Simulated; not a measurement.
**AlPCO (slab): density, localisation and related maps**

The calculation's input:

```
crystal:
  lattice:
    - [3.9263056458, 0.0, 0.0]
    - [-1.9631528229, 3.4002804323, 0.0]
    - [0.0, 0.0, 16.6587508995]
  atoms:
    - { symbol: Al, position: [0.3333333333, 0.6666666667, 0.2406393447] }
    - { symbol: P, position: [0.6666666667, 0.3333333333, 0.2401140412] }
    - { symbol: C, position: [0.5, 1.0, 0.3895100502] }
    - { symbol: O, position: [0.5, 1.0, 0.4585428371] }
basis:
  ecutwfc: 420
kpoints:
  mp_grid: { grid: [9, 9, 1] }
hamiltonian:
  xc: pbe
  pseudopotentials: { kind: paw, paw: { folder: soft_1 } }
  dispersion: d3bj
scf:
  occupations: { method: gaussian, width: 0.05 }
output:
  forces: true
  eigenvalues: true
  write_density: true
  write_potential: true
  elf: true
  volumetric_format: npy
relax:
  adjacent_minimum: "off"
  f_tol: 0.025
  max_steps: 16
  constraints: [{ sites: [0, 1] }, { sites: [2, 3], fix: xy }]
efield:
  axis: 3
  dipole_correction: true
  ramp_width: 0.04
```

Command:

```sh
dft run input.yaml --threads 1 --pin off --max-ram 3072MiB --backend cpu --events-out ev --progress --plain --runs-dir out
```

The fields are those of the run's last geometry, not of the input's.

A point of a scan over the structure, not its minimum; PAW files of the earlier set (soft_1).

Theory: DFT PBE+D3(BJ), scalar-relativistic, plane waves, PAW.

In a PAW calculation such maps are meaningful between the atoms, not at the nuclei.

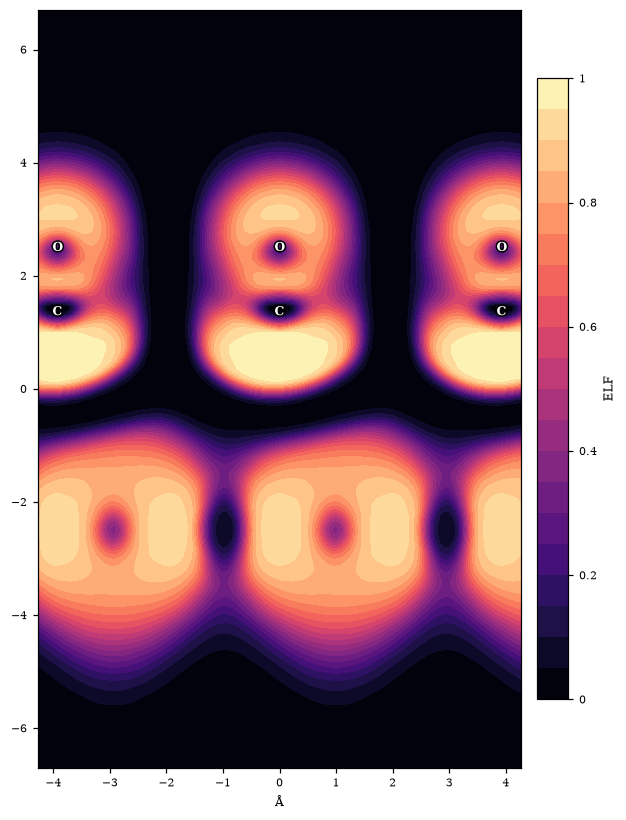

Figure 1. Electron localisation function on the (100) plane of the calculation cell, a cut from vacuum to vacuum.

**Read the bonding off the picture.**

The section cuts through C and O sites. Atoms just off the plane (Al, 0.6 Å away and P, 0.6 Å away) can leave unmarked features too. C–O (1.14 Å): the ELF peaks at about 0.85 between the atoms (inside overlapping PAW spheres, so only a guide): a short, multiple covalent bond. The ELF also peaks beside O, away from the bonds: lone-pair regions.

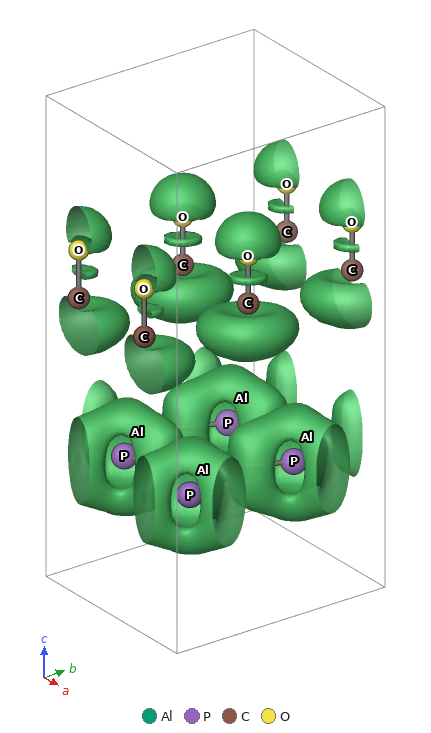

Figure 2. Isosurface of the electron localisation function at 0.8 (green), seen slightly off an axis. Only the valence region is drawn (cores and ρ < 0.01 e/Å³ removed). Sticks mark near contacts.

**Identify the bonds, lone pairs and shells in this picture.**

At this value the surface marks out one region between bonded C–O atoms (shared pairs), one region on P in which the atom's valence shell and bonds are merged, one lobe on C, pointing away from the bonds (lone pairs) and one lobe on O, pointing away from the bonds (lone pairs, which may merge into one lobe), counted in one cell of 4 atoms. Counts are for one cell; the picture repeats the cell along the surface.


 Al–P (2.27 Å): the ELF peaks at about 0.95 between the atoms, as expected for a shared electron pair.

**Metal or insulator at this level of theory?**

It is gapped, with a Kohn–Sham gap of 1.9 eV on the k-point mesh, an upper bound to the gap of this method.

The PBE+D3(BJ) relaxation behind this (4 atoms in its input) took 86 s of wall time on one thread of Arm Neoverse V2, with a peak memory of 0.41 GiB. The host was shared with other jobs. The program was a development build.
